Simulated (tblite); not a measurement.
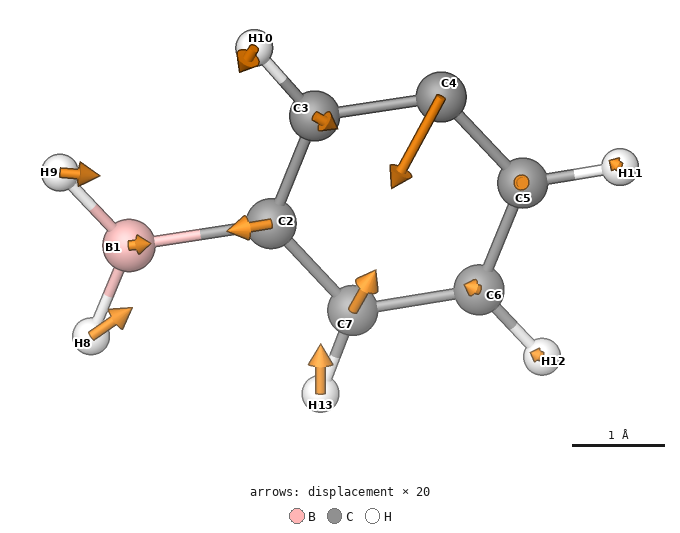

A relaxation of C6H6B (multiplicity 2). The starting structure is drawn; orange arrows show the displacements, magnified 20 times. The two geometries are superimposed by the best rigid fit.

Style: ball-and-stick. Shown at a tilt.

Method: tblite 0.8.0, GFN2-xTB geometry optimisation, gas phase. 

Describe the change and its energy.

Over 13 geometry steps the energy falls by 2.97 kcal/mol. The largest move after the best rigid fit is that of C4, 0.061 Å. Largest moves by element: C 0.061 Å, H 0.029 Å, B 0.013 Å. Among the contacts that change: C3–C4 1.405 → 1.358 Å, B1–C2 1.579 → 1.542 Å, C6–C7 1.406 → 1.381 Å, C4–C5 1.387 → 1.366 Å. Bond angles that change, for instance: C3–C4–C5 121.2° → 125.0°, C4–C3–H10 119.2° → 122.0°, C2–C3–H10 122.0° → 119.3°. The run took 0.06 s on 1 thread of Arm Neoverse V2 (shared host).
